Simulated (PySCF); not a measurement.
| atom | x (Å) | y (Å) | z (Å) |
| --- | --- | --- | --- |
| P | 3.8344 | 0.4615 | -0.2262 |
| C | 2.2935 | 0.2434 | -0.1342 |
| C | 0.9165 | 0.0247 | -0.0569 |
| C | 0.0030 | 1.0825 | 0.0456 |
| C | -1.3458 | 0.7954 | 0.1170 |
| C | -1.7457 | -0.5342 | 0.0851 |
| N | -0.8943 | -1.5431 | -0.0132 |
| C | 0.3908 | -1.2788 | -0.0827 |
| H | 0.3625 | 2.1014 | 0.0679 |
| H | -2.0754 | 1.5865 | 0.1951 |
| H | -2.7906 | -0.8084 | 0.1401 |
| H | 1.0522 | -2.1317 | -0.1638 |

Geometry: GFN2-xTB.

These are results of PySCF, B3LYP/def2-SVPD, SCF density, gas phase, not measurements.

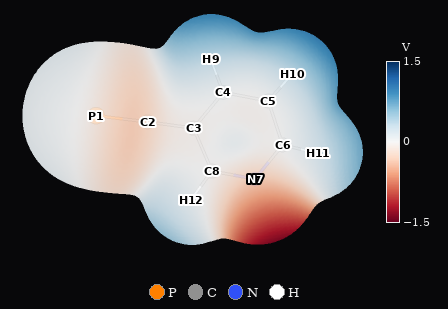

C$_{6}$H$_{4}$NP (SMILES P#Cc1cccnc1). The electrostatic potential painted on the density surface at 0.001 e/bohr³, seen across its widest extent; red is negative and blue positive.

Describe the electrostatic potential map.

The most negative region (about −1.4 V) lies over N7, the most positive (about +1.0 V) over H9 and H10. N7 is a likely acceptor of a hydrogen bond.

Timing: the TDDFT B3LYP/def2-SVPD run behind this (12 atoms in its input) took 27 s of wall time on one thread of Arm Neoverse V2, with a peak memory of 0.74 GiB. The host was shared, so the time is rough.
